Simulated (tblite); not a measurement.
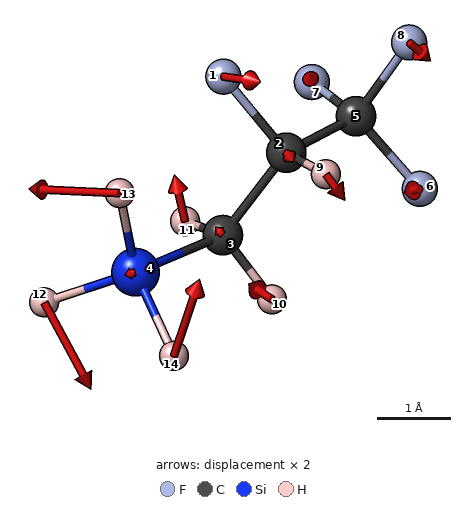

A relaxation of C3H6F4Si. The starting structure is drawn; red arrows show the displacements, magnified 2 times. The two geometries are superimposed by the best rigid fit.

Style: ball-and-stick. Shown from a free direction.

Level of theory: GFN2-xTB geometry optimisation, gas phase in tblite 0.8.0. 

Which element moves most?

Hydrogen: up to 0.79 Å, against 0.41 Å for fluorine.

What happened in the run?

After 114 geometry steps the energy has fallen by 8.27 kcal/mol. The atom that moves furthest after the best rigid fit is H13 (0.79 Å). Largest moves by element: H 0.79 Å, F 0.41 Å, C 0.11 Å, Si 0.08 Å. Near-neighbour distances that change, for instance: C5–F8 1.394 → 1.337 Å, C3–Si4 1.873 → 1.914 Å, C3–H10 1.126 → 1.089 Å, C2–C5 1.502 → 1.535 Å. Among the angles between lasting bonds that change: C2–C5–F8 106.1° → 112.6°, C2–C3–H11 114.7° → 108.5°, Si4–C3–H10 105.9° → 111.0°. Among other motions, groups turn about C3–Si4 by about 40°.

Run time: the GFN2-xTB geometry optimisation behind this (14 atoms in its input) needed 1.1 s of wall time on one thread of Arm Neoverse N1, with a peak memory of 0.18 GiB. The host was shared with other jobs.
